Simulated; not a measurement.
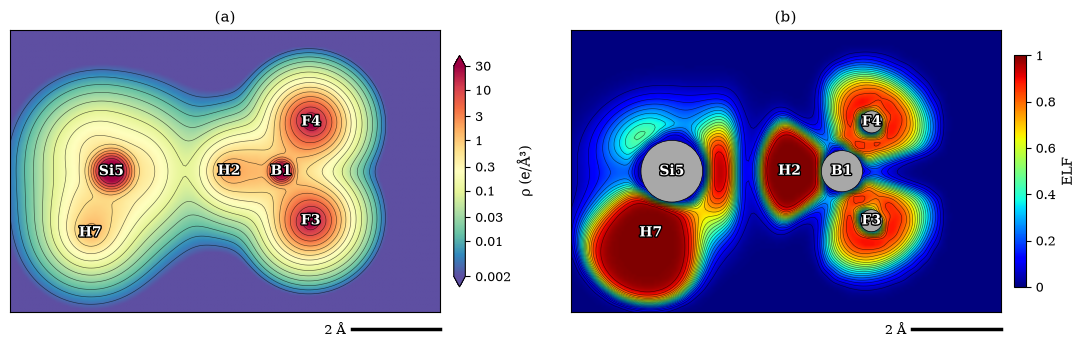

BF₂H···H₃Si (doublet). (a) electron density; (b) ELF on the plane of atoms H2, B1 and F3. Grey discs cover the atomic cores in the ELF map.

Not at a stationary point (largest force 0.5 eV/Å).

These are results of an electronic-structure code, UHF/6-31G*, not measurements.

The calculation's input:

```
crystal:
  periodic: [false, false, false]
  atoms:
    - { symbol: B, position_ang: [0.0, 0.0, 0.0] }
    - { symbol: H, position_ang: [0.0, 0.0, 1.44] }
    - { symbol: F, position_ang: [1.1431, 0.0, -0.66] }
    - { symbol: F, position_ang: [-1.1431, 0.0, -0.66] }
    - { symbol: Si, position_ang: [0.0, 0.0, 3.2] }
    - { symbol: H, position_ang: [-0.7436, -1.1581, 3.6874] }
    - { symbol: H, position_ang: [1.3747, -0.0649, 3.6874] }
    - { symbol: H, position_ang: [-0.6311, 1.223, 3.6874] }
magnetization:
  spin_polarized: true
  initial_magnetization: 1
basis:
  gaussian: { orbitals: "6-31G*" }
hamiltonian:
  xc: hf
relax:
  f_tol: 0.15
  max_steps: 25
  restrain:
    - { distance: [1, 4], at: 2.66, k: 30.0 }
    - { distance: [0, 1], at: 1.19, k: 30.0 }
output:
  orbitals: {}
```

Command:

```sh
dft run input.yaml --threads 1 --pin off --max-ram 2048MiB --backend cpu --events-out ev --progress --plain --runs-dir out
```

The fields are those of the run's last geometry, not of the input's.

> What does the map show?

The plane passes through B, H, F and Si nuclei. Si5···H2 (2.68 Å): the density falls to about 0.1 e/Å³ on the way; the ELF dips to about 0.10 between them. B–F (1.31 Å): ρ is about 2.3 e/Å³ halfway; the ELF peaks at about 0.85 between the atoms: a shared but strongly polarised pair. B–H (1.19 Å): ρ at the midpoint is about 1.4 e/Å³; the ELF climbs to about 1 towards the hydrogen, as it does in any bond to H: an ordinary covalent bond to hydrogen. Si–H (1.48 Å): ρ at the midpoint is about 0.77 e/Å³; the ELF climbs to about 1 towards the hydrogen. The ELF also peaks beside F3 and F4, away from the bonds: non-bonding electrons, paired or unpaired.

Run time: the run behind this (8 atoms in its input) took 11 s on one thread of Arm Neoverse V2, with a peak memory of 0.14 GiB. The host was shared, and the program was a development build.
